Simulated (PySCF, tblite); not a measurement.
# C₄H₆BF: geometry, infrared bands, NMR shifts and spin-spin couplings

Aim: predict the infrared bands, NMR shifts and spin-spin couplings of C₄H₆BF (`BCC#CCF`).

Programs: tblite 0.8.0 and PySCF 2.14.0, with density-fitted response routines of our own. Each step states its level of theory. These are calculated values for one molecule in the gas phase, unless marked as measured. Atoms are numbered from 0 throughout.

### Step 1. The molecule as given

12 atoms, charge 0, multiplicity 1; geometry from: force field or distance geometry start.

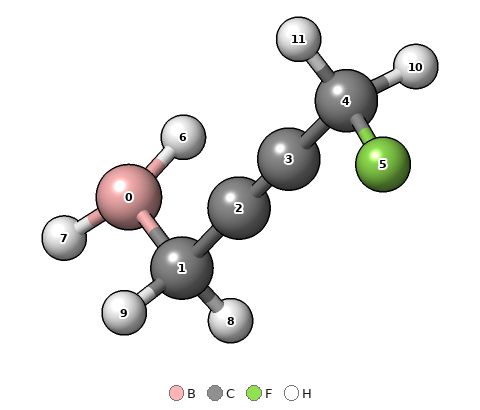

As it starts; boron pink, carbon grey, fluorine green, hydrogen white, atoms numbered; sticks join atoms by distance.

### Step 2. Relaxing the molecule with GFN2-xTB

The job: settings as JSON, then the geometry in Å.

```
{"job": {"kind": "relax", "xc": "GFN2-xTB", "basis": "xTB"}, "charge": 0, "multiplicity": 1}
B     -2.182300     0.707000     0.966300
C     -1.521100    -0.478400     0.150500
C     -0.055600    -0.320800     0.046600
C      1.134100    -0.162800    -0.079900
C      2.585800    -0.014500    -0.199700
F      3.137200    -1.130500    -0.802800
H     -1.907500     1.803100     0.592400
H     -3.297100     0.493100     1.338100
H     -2.020200    -0.486600    -0.826200
H     -1.705100    -1.446200     0.653900
H      2.815500     0.849100    -0.886300
H      3.017600     0.186900     0.785700
```

The run is started by

```bash
$ OMP_NUM_THREADS=1 python probes_run.py task.json out
```

One launch serves the whole session: the jobs run in the order shown.

Output:

```text
step      E/eV     max force
  0    -476.04193    1.959
  1    -476.16407    1.484
  2    -476.27621    0.989
  3    -476.28100    3.129
  4    -476.32546    0.341
  5    -476.33084    0.189
  6    -476.33637    0.246
  7    -476.33864    0.214
  8    -476.34089    0.160
  9    -476.34306    0.152
 10    -476.34619    0.184
 11    -476.34888    0.170
 12    -476.35051    0.084
 13    -476.35116    0.060
 14    -476.35165    0.057
 15    -476.35231    0.075
 16    -476.35285    0.064
 17    -476.35321    0.042
 18    -476.35350    0.046
 19    -476.35393    0.068
 20    -476.35454    0.087
 21    -476.35519    0.075
 22    -476.35563    0.065
 23    -476.35593    0.061
 24    -476.35629    0.064
 25    -476.35687    0.077
 26    -476.35764    0.078
 27    -476.35834    0.065
 28    -476.35880    0.059
 29    -476.35922    0.064
 30    -476.35980    0.077
 31    -476.36051    0.083
 32    -476.36114    0.067
 33    -476.36159    0.060
 34    -476.36200    0.061
 35    -476.36253    0.062
 36    -476.36319    0.065
 37    -476.36377    0.055
 38    -476.36414    0.064
 39    -476.36446    0.098
 40    -476.36486    0.084
 41    -476.36557    0.073
 42    -476.36700    0.042
 43    -476.36729    0.047
 44    -476.36763    0.052
 45    -476.36796    0.052
 46    -476.36820    0.032
 47    -476.36831    0.032
 48    -476.36838    0.025
 49    -476.36848    0.026
 50    -476.36857    0.034
 51    -476.36867    0.040
 52    -476.36876    0.034
 53    -476.36886    0.028
 54    -476.36895    0.025
 55    -476.36900    0.017
 56    -476.36902    0.013
 57    -476.36904    0.013
 58    -476.36906    0.012
 59    -476.36908    0.013
 60    -476.36910    0.012
 61    -476.36911    0.009
```

Along the way: (not every step is listed)

```
step  energy from step 0 (eV)  largest force (eV/Å)
   0                   0.0000                1.9588
   1                  -0.1221                1.4845
   2                  -0.2343                0.9890
   3                  -0.2391                3.1293
   4                  -0.2835                0.3406
   5                  -0.2889                0.1892
   6                  -0.2944                0.2464
   7                  -0.2967                0.2138
   8                  -0.2990                0.1598
  12                  -0.3086                0.0843
  16                  -0.3109                0.0640
  20                  -0.3126                0.0869
  24                  -0.3144                0.0640
  28                  -0.3169                0.0587
  32                  -0.3192                0.0666
  36                  -0.3213                0.0646
  40                  -0.3229                0.0845
  44                  -0.3257                0.0523
  48                  -0.3265                0.0246
  52                  -0.3268                0.0335
  56                  -0.3271                0.0135
  57                  -0.3271                0.0127
  58                  -0.3271                0.0118
  59                  -0.3272                0.0132
  60                  -0.3272                0.0117
  61                  -0.3272                0.0093
```

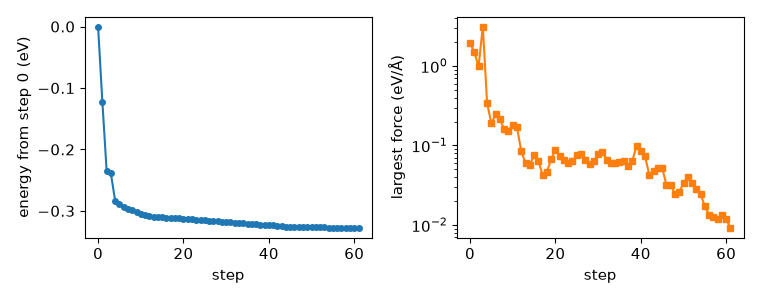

Energy and force, step by step.

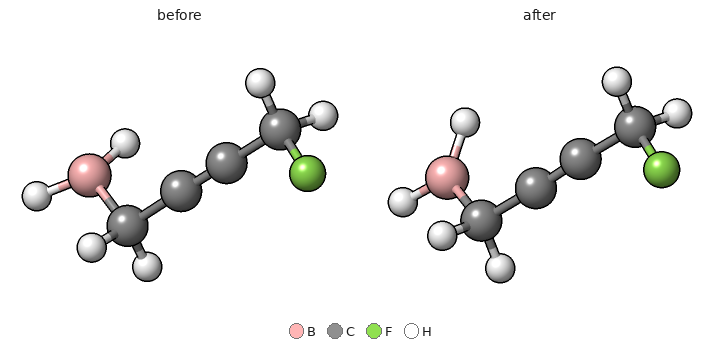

The geometry before (left) and after (right).

Distances of close pairs at the start and the end, largest changes first:

| bond | before (Å) | after (Å) | change (Å) |
| --- | --- | --- | --- |
| C1–C2 | 1.478 | 1.445 | -0.032 |
| C4–H10 | 1.127 | 1.097 | -0.030 |
| B0–H7 | 1.194 | 1.169 | -0.025 |
| B0–H6 | 1.190 | 1.168 | -0.023 |
| C3–C4 | 1.464 | 1.448 | -0.016 |
| B0–C1 | 1.584 | 1.573 | -0.011 |
| C1–H9 | 1.106 | 1.097 | -0.010 |
| C2–C3 | 1.207 | 1.200 | -0.007 |

The end geometry stands in the next job.

### Step 3. Infrared spectrum with GFN2-xTB

The job: settings as JSON, then the geometry in Å.

```
{"job": {"kind": "ir", "xc": "GFN2-xTB", "basis": "xTB"}, "charge": 0, "multiplicity": 1}
B     -2.271114     0.736886     0.801575
C     -1.494439    -0.482194     0.182302
C     -0.067739    -0.315818     0.020284
C      1.113065    -0.133168    -0.086389
C      2.544303     0.019413    -0.247556
F      3.112913    -1.104443    -0.815727
H     -1.716976     1.715460     1.115764
H     -3.427071     0.639065     0.947368
H     -1.930473    -0.729025    -0.793004
H     -1.670821    -1.367643     0.804560
H      2.775796     0.859170    -0.914948
H      3.033754     0.161611     0.724464
```

Output:

```text
mode    cm-1     km/mol
  1      20.1      6.22
  2     105.7      4.17
  3     116.0      2.28
  4     174.7      0.65
  5     202.5     14.86
  6     288.7      0.39
  7     435.2      0.08
  8     494.0      8.95
  9     561.1      0.70
 10     715.6      3.79
 11     855.6    223.74
 12     873.3     16.92
 13     952.8      0.73
 14     953.3      8.07
 15     990.3    121.70
 16    1093.2      4.32
 17    1178.6      4.30
 18    1193.5     71.15
 19    1194.1      7.01
 20    1260.4     67.04
 21    1308.3      5.39
 22    1398.9     23.06
 23    1413.0      0.88
 24    2401.7     33.72
 25    2647.9    103.30
 26    2690.0    111.68
 27    2904.3     25.32
 28    2910.0     16.68
 29    2916.2     33.03
 30    2935.0     29.41
```

Which atoms move in the most intense modes:

| cm⁻¹ | km/mol | atoms |
| --- | --- | --- |
| 856 | 223.7 | H6 30 %, B0 26 %, H7 25 % |
| 990 | 121.7 | C4 52 %, F5 36 % |
| 1194 | 71.2 | H7 28 %, H6 25 %, B0 13 % |
| 1260 | 67.0 | C1 37 %, H8 12 %, H9 12 % |
| 2402 | 33.7 | C2 49 %, C3 49 % |
| 2648 | 103.3 | H7 67 %, H6 29 % |
| 2690 | 111.7 | H6 63 %, H7 25 %, B0 11 % |
| 2916 | 33.0 | H10 54 %, H11 42 % |

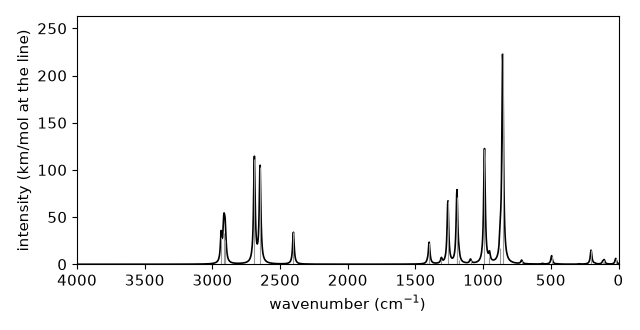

The infrared spectrum from these modes, unscaled. Lines are broadened to a width of 14 cm⁻¹ (Lorentzian).

### Step 4. Shielding tensors: PBE0/pcSseg-1

The job, as its differences from that of step 3:

```diff
@@ -1,2 +1,2 @@
-{"job": {"kind": "ir", "xc": "GFN2-xTB", "basis": "xTB"}, "charge": 0, "multiplicity": 1}
+{"job": {"kind": "nmr", "xc": "PBE0", "basis": "pcSseg-1"}, "charge": 0, "multiplicity": 1}
 B     -2.271114     0.736886     0.801575
```

Method: GIAO PBE0/pcSseg-1 NMR shielding, non-relativistic, gas phase.

Output:

```text
coarse grid: 10240 points
cycle   1  E = -280.1729696754  dE =  6.386e-01  |g| = 5.289e-01  |ddm| = 3.402e+00
cycle   2  E = -280.1562704834  dE =  1.670e-02  |g| = 6.622e-01  |ddm| = 1.407e+00
cycle   3  E = -280.2264724587  dE = -7.020e-02  |g| = 8.982e-02  |ddm| = 7.847e-01
cycle   4  E = -280.2275234063  dE = -1.051e-03  |g| = 5.205e-02  |ddm| = 1.261e-01
cycle   5  E = -280.2280929078  dE = -5.695e-04  |g| = 1.867e-02  |ddm| = 5.321e-02
cycle   6  E = -280.2281748405  dE = -8.193e-05  |g| = 3.062e-03  |ddm| = 1.827e-02
cycle   7  E = -280.2281771204  dE = -2.280e-06  |g| = 5.783e-04  |ddm| = 4.368e-03
final grid: 99880 points
cycle   8  E = -280.2697115699  dE = -3.214e-05  |g| = 6.238e-03  |ddm| = 4.603e-02
cycle   9  E = -280.2697095494  dE =  2.020e-06  |g| = 7.444e-03  |ddm| = 1.478e-02
cycle  10  E = -280.2697208412  dE = -1.129e-05  |g| = 1.120e-03  |ddm| = 7.293e-03
cycle  11  E = -280.2697210553  dE = -2.141e-07  |g| = 3.499e-04  |ddm| = 1.256e-03
cycle  12  E = -280.2697210786  dE = -2.326e-08  |g| = 1.738e-04  |ddm| = 3.957e-04
cycle  13  E = -280.2697210852  dE = -6.658e-09  |g| = 2.510e-05  |ddm| = 1.364e-04
cycle  14  E = -280.2697210854  dE = -1.390e-10  |g| = 6.129e-06  |ddm| = 2.707e-05
converged SCF energy = -280.2697210854

GIAO shielding tensors (ppm)
atom      isotropic    diamagn.    paramagn.     s11        s22        s33       span
  0 B        8.809     190.447    -181.638    -62.028    -37.281    125.736    187.764
  1 C      163.693     255.819     -92.126    139.013    171.814    180.253     41.241
  2 C       86.675     261.385    -174.710     -7.532     23.611    243.945    251.477
  3 C      106.705     265.279    -158.575     21.094     25.279    273.740    252.646
  4 C      112.786     243.630    -130.844     81.378     88.264    168.715     87.337
  5 F      415.202     471.037     -55.834    373.191    411.476    460.940     87.749
  6 H       23.728      29.070      -5.342     15.539     27.478     28.169     12.630
  7 H       23.848      28.608      -4.760     16.733     26.856     27.953     11.220
  8 H       28.907      29.460      -0.552     22.959     28.738     35.025     12.066
  9 H       28.926      29.058      -0.132     22.929     28.790     35.059     12.130
 10 H       26.341      27.964      -1.624     21.656     26.930     30.436      8.779
 11 H       26.340      27.557      -1.217     21.666     26.929     30.425      8.759
```

Wall time 19 s (1 thread of Arm Neoverse V1, shared host); peak memory 0.6 GiB.

Shifts follow as δ = σ(reference) − σ, with reference shieldings (ppm) from runs at the same level and on the same kind of geometry: 1H TMS 31.72, 13C TMS 186.9, 19F CFCl3 170.9, 11B BF3·OEt2 100.1. The references are single molecules in the gas phase, so shifts against H2O, NH3, PH3, H3PO4 or CFCl3 are not on the usual liquid scales and can be off by tens of ppm. Atoms listed in one row are averaged.

| atoms | environment | σ (ppm) | δ (ppm) | δ scaled to CDCl3 |
| --- | --- | --- | --- | --- |
| C2 | alkyne carbon | 86.7 | 100.3 | 95.9 |
| C3 | alkyne carbon | 106.7 | 80.2 | 76.4 |
| C4 | propargylic sp3 CH2 bonded to F | 112.8 | 74.1 | 70.4 |
| C1 | propargylic sp3 CH2 bonded to B | 163.7 | 23.2 | 20.8 |
| H6, H7 | hydrogen on a boron bonded to C | 23.79 | 7.93 | – |
| H10, H11 | hydrogen on a propargylic sp3 CH2 bonded to F | 26.34 | 5.38 | 5.17 |
| H8, H9 | hydrogen on a propargylic sp3 CH2 bonded to B | 28.92 | 2.80 | 2.75 |
| B0 | boron bonded to C, 2 H | 8.8 | 91.3 | – |
| F5 | fluorine on an sp3 carbon | 415.2 | -244.3 | – |

The scaled column applies a straight-line fit of computed shieldings to shifts measured in CDCl3, and one for carbons that bear F (root-mean-square error 0.16 ppm for H, 1.9 ppm for C).

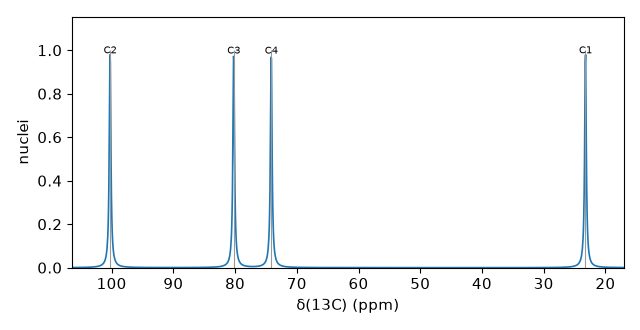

13C lines at the computed shifts, without couplings. Lines are broadened to a width of 0.31 ppm (Lorentzian).

The run also stored atomic charges by several schemes (e):

```
atoms  Mulliken    IAO  Hirshfeld  ESP fit
   B0      0.24   0.11       0.19     0.54
   C1     -0.42  -0.43      -0.12    -0.41
   C2     -0.01  -0.02      -0.04     0.02
   C3     -0.30  -0.11      -0.08    -0.20
   C4      0.22   0.03       0.04     0.13
   F5     -0.34  -0.32      -0.13    -0.23
```

Hirshfeld charges:

```csv
atom,value (e)
B0,0.19
C1,-0.12
C2,-0.04
C3,-0.08
C4,0.04
F5,-0.13
H6,-0.05
H7,-0.05
H8,0.07
H9,0.07
H10,0.06
H11,0.06
```

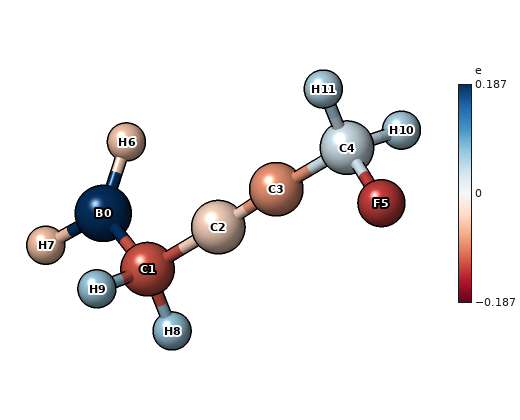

Hirshfeld charges, as colours on the atoms.

Mayer bond orders: B0–C1 0.96, C1–C2 1.16, C2–C3 2.53, C3–C4 1.18, C4–F5 0.90.

The fields below are evaluated on a grid from the run's orbitals.

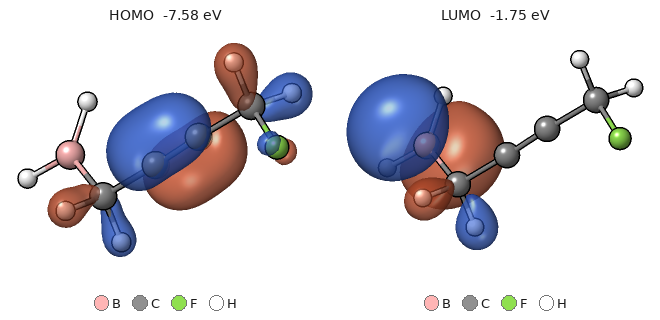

Frontier orbitals at PBE0/pcSseg-1; each surface holds 70 % of the orbital's density, blue and red mark the sign.

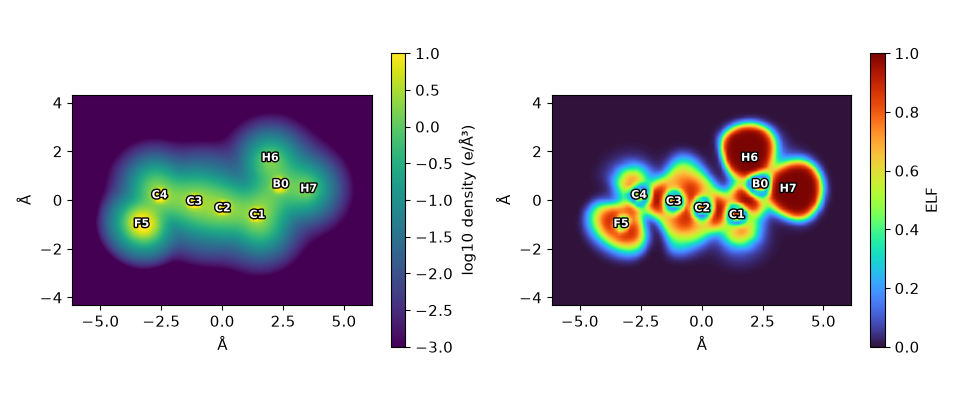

Density (left) and ELF (right) in a plane through or near 8 of the atoms.

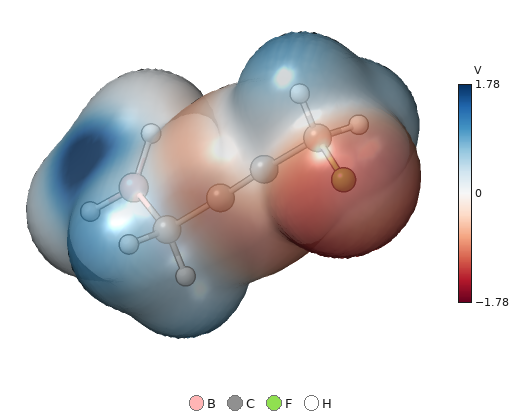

The potential that a unit positive charge feels on the 0.002 e/bohr³ surface, from -1.27 V near F5 to 1.78 V near B0.

(Part 1 of 2 ends here.)
